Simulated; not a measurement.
SbPCO (slab)

Input file:

```
crystal:
  lattice:
    - [3.6961359713, 0.0, 0.0]
    - [-1.8480679856, 3.200947647, 0.0]
    - [0.0, 0.0, 20.2925726084]
  atoms:
    - { symbol: P, position: [0.3333333333, 0.6666666667, 0.2682051563] }
    - { symbol: Sb, position: [0.6666666667, 0.3333333333, 0.1971164562] }
    - { symbol: O, position: [0.3333333333, 1.1666666667, 0.4209704099] }
    - { symbol: C, position: [0.3333333333, 1.1666666667, 0.477641391] }
basis:
  ecutwfc: 420
kpoints:
  mp_grid: { grid: [9, 9, 1] }
hamiltonian:
  xc: pbe
  dispersion: d3bj
scf:
  occupations: { method: gaussian, width: 0.05 }
output:
  forces: true
  eigenvalues: true
  write_density: true
  write_potential: true
  elf: true
  volumetric_format: npy
efield:
  axis: 3
  dipole_correction: true
  ramp_width: 0.04
```

Run with:

```sh
dft run input.yaml --threads 1 --pin off --max-ram 3072MiB --backend cpu --events-out ev --progress --plain --runs-dir out
```

Not relaxed (largest force 1.6 eV/Å).

Computed with DFT PBE+D3(BJ), scalar-relativistic, plane waves, PAW.

Core electrons are frozen (PAW), and the valence fields are smoothed inside the atomic spheres.

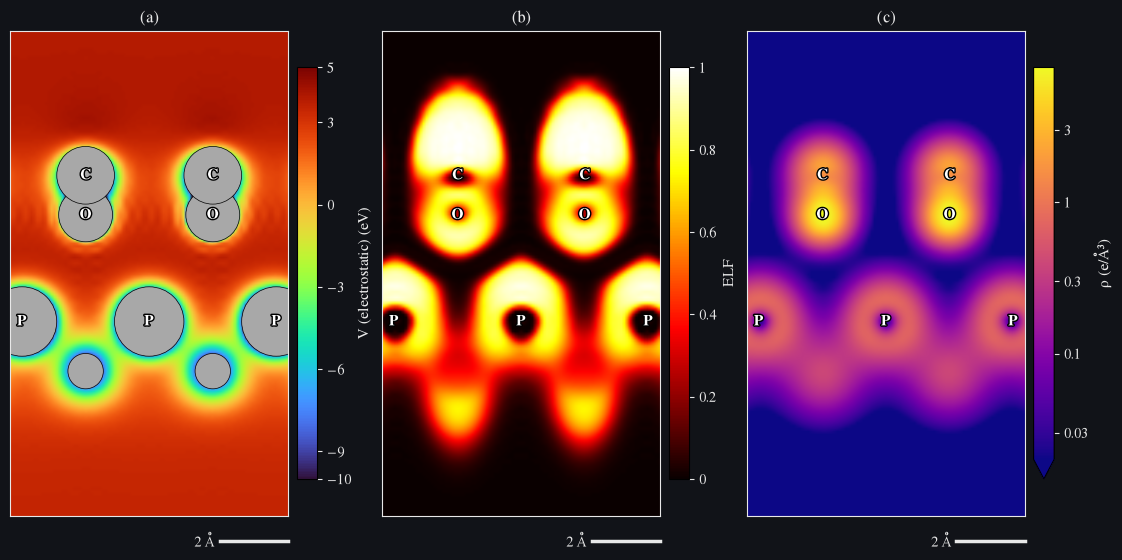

Figure 1. (a) electrostatic potential energy of an electron; (b) ELF; (c) valence electron density on the (100) plane of the calculation cell, a cut from vacuum to vacuum. Grey discs cover the atomic cores in the potential map.

Q: Read the bonding off the picture.

A:
- Atoms in the plane: P, O and C.
- C–O (1.15 Å): ρ at the midpoint is about 4 e/Å³; the ELF peaks at about 0.85 between the atoms (inside overlapping PAW spheres, so only a guide) (a short, multiple covalent bond).
- The density dies away to nearly zero in the vacuum.
- The ELF also peaks beside P and O, away from the bonds: lone-pair regions.

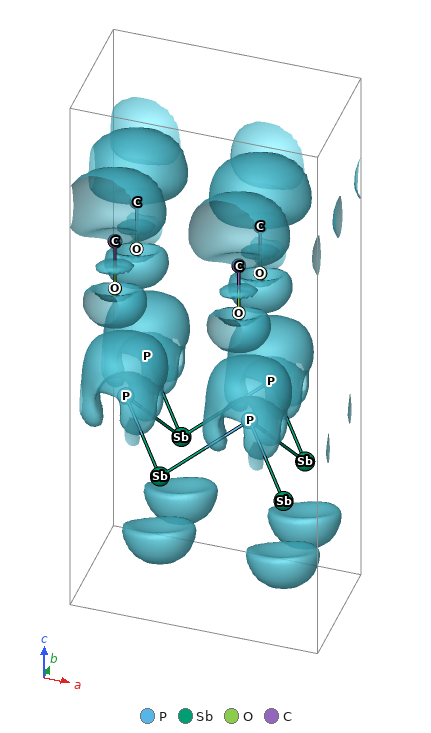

Figure 2. Isosurface of the ELF at 0.8 (cyan), seen at an oblique angle. Core shells and regions of very low density are left out. Sticks mark near contacts.

Q: What do the ELF domains correspond to?

A: The surface consists of one region between bonded C–O atoms (shared pairs), one lobe on C, pointing away from the bonds (lone pairs), one lobe on O, pointing away from the bonds (lone pairs, which may merge into one lobe), one lobe on Sb, pointing away from the bonds (lone pairs) and one region wrapped around P (its valence shell), counted in one cell of 4 atoms. Counts are for one cell; the picture repeats the cell along the surface.


 Sb–P (2.58 Å): the ELF peaks at about 0.85 in the valence shell of P, 0.9 Å from its nucleus, and is about 0.70 at the midpoint.

Q: Does the calculation make it a metal, or give it a gap?

A: It is gapped, with a Kohn–Sham gap of 1.7 eV on the k-point mesh (the band edges may lie off the mesh, which would make the gap smaller).

Time and hardware: the PBE+D3(BJ) single point behind this (4 atoms in its input) needed 10 s of wall time on one thread of AMD EPYC 7B13 (Zen 3), with a peak memory of 0.51 GiB. The host was shared, so the time is rough. The program was a development build.
